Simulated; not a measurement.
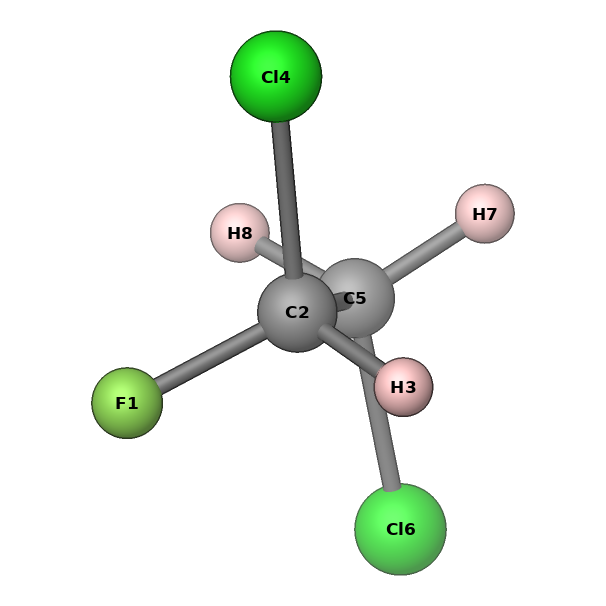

C5 lies behind C2. The molecule seen a little off the C2–C5 bond, C2 in front. Distant atoms are faded towards the background colour. The geometry was computed by an optimisation with PBE0-D4/def2-TZVP.

What is the torsion angle Cl4–C2–C5–Cl6? The sign is positive where the front bond must turn clockwise to cover the back bond.

Answer. 174°, antiperiplanar (anti). The bonds about C2–C5 are staggered.

Cost: the PBE0-D4/def2-TZVP run behind this (8 atoms in its input) took 30 s on 4 threads (processor not recorded). The program was a development build.
